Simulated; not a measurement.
Po⁷⁵⁺ (Z = 84, 9 electrons); electrons: [He] 2s2 2p5. Theory: scalar-relativistic Kohn-Sham, r2SCAN, spin-unpolarised, spherical densities, finite nucleus (computed with the in-house radial solver).

Wanted: the electron density ρ(r) on a logarithmic scale.

The density falls from 1.4×10⁶ electrons/bohr³ at the inner end (r = 0.00060 bohr) to 0.001 at r = 0.275 bohr, a common measure of the size of an atom or ion. The steps in the slope mark the shells; the radial density has its minima at 0.023 bohr.

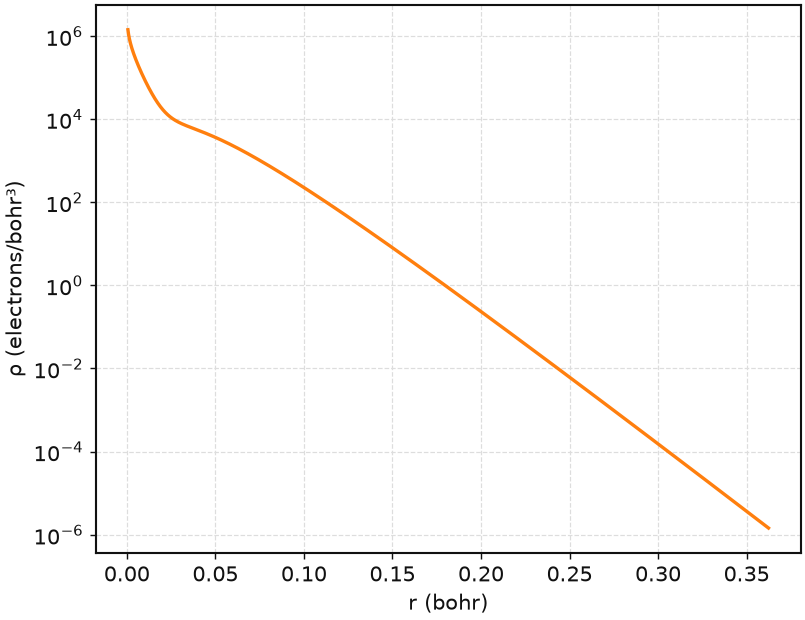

Timing: the run behind this took 0.04 s of wall time on one thread (processor not recorded).
